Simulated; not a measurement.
# Bands of SnS₂ along high-symmetry lines

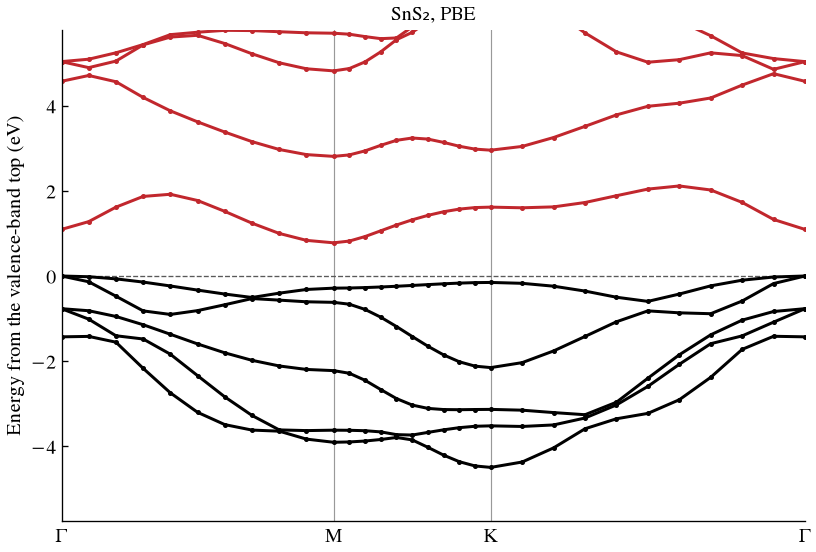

A single layer of SnS₂ with a hexagonal cell, 3.2 Å from its lowest to its highest nuclei; a = 3.614 Å in the plane. The bands below were taken from a PBE calculation by the program (a plane-wave cutoff of 420 eV and 6 × 6 × 1 k-points). Dots are the computed points. Zero is the top of the valence band.

Along this path the valence-band top lies at Γ and the conduction-band bottom at M. The gap between them is 0.78 eV and indirect; the smallest vertical gap is 1.06 eV, at M. The top valence bands (5 of them) reach down to −4.5 eV. Spin–orbit coupling is left out.

```
point  highest filled (eV)  lowest empty (eV)  difference (eV)
    Γ                 0.00               1.09             1.09
    M                −0.29               0.78             1.06
    K                −0.15               1.62             1.77
```

Run time: 3.8 s on 4 threads of Arm Neoverse V1, shared host (SCF and bands, PBE, SnS2, 3 atoms, k-mesh 6×6×1, cutoff 420 eV).
